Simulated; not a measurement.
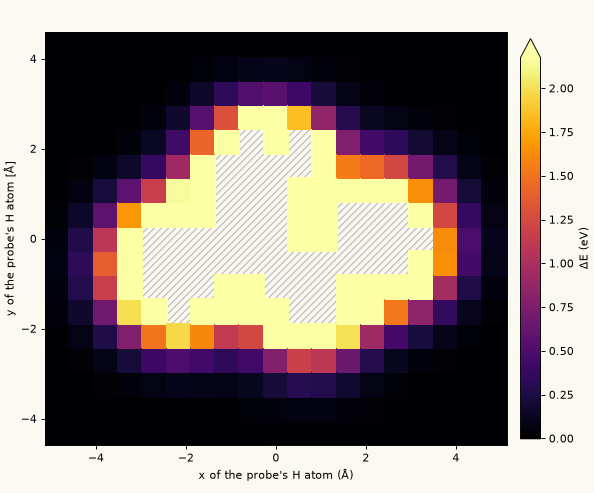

Energy landscape of CH₃BCl₂O (SMILES OB(Cl)CCl) with the probe H. 
- The probe is moved over the molecule's main plane.
- The first coordinate is: x of the probe's H atom; the second: y of the probe's H atom.
- Nothing is relaxed (molecule and probe rigid).
- Grid: 19 × 17 points. At 45 points there is no value (left out of the scan, as a rule where atoms come close).
- Energies are in eV, from molecule and probe far apart, each relaxed in its own basis (no counterpoise correction).
- Energies and slopes of some neighbouring points disagree (a jump in structure or state, or too coarse a mesh).
- Method: UHF/def2-SVP.

In the figure: one coloured cell a grid point, one colour for all values above the top of the scale, hatched blanks where no value was computed. 

Where are the lowest and the highest points?

Answer. The lowest grid point is at x of the probe's H atom = 4.32 Å, y of the probe's H atom = −3.24 Å [nearest 1 Cl at 3.80 Å], −0.0020 eV from molecule and probe far apart, each relaxed in its own basis (no counterpoise correction). The highest grid point, x of the probe's H atom = 0.00 Å, y of the probe's H atom = 2.16 Å [nearest 1 H at 0.64 Å], lies 8.84 eV above the lowest.

Grid values (eV):

| y of the probe's H atom ↓, x of the probe's H atom → | −4.32 | −3.24 | −2.16 | −1.08 | 0.00 | 1.08 | 2.16 | 3.24 | 4.32 |
| --- | --- | --- | --- | --- | --- | --- | --- | --- | --- |
| 4.32 | 0.00 | 0.00 | 0.00 | 0.01 | 0.01 | 0.01 | 0.00 | 0.00 | 0.00 |
| 3.24 | 0.00 | 0.00 | 0.05 | 0.34 | 0.56 | 0.22 | 0.03 | 0.01 | 0.00 |
| 2.16 | 0.00 | 0.04 | 0.43 | 3.14 | 8.84 | 2.80 | 0.44 | 0.20 | 0.03 |
| 1.08 | 0.06 | 0.58 | 2.15 | – | – | 4.14 | 4.81 | 1.63 | 0.21 |
| 0.00 | 0.27 | 3.68 | – | – | – | 6.79 | – | – | 0.49 |
| −1.08 | 0.29 | 3.88 | – | 6.43 | – | – | 5.94 | 2.55 | 0.27 |
| −2.16 | 0.08 | 0.77 | 1.97 | 1.11 | 2.25 | 3.71 | 0.93 | 0.23 | 0.03 |
| −3.24 | 0.00 | 0.05 | 0.10 | 0.09 | 0.22 | 0.28 | 0.08 | 0.01 | 0.00 |
| −4.32 | 0.00 | 0.00 | 0.00 | 0.00 | 0.01 | 0.01 | 0.00 | 0.00 | 0.00 |

The table holds every second grid line.

Time for the 278 points that were run: 14 min on 1 thread of Arm Neoverse V2, on a shared host.
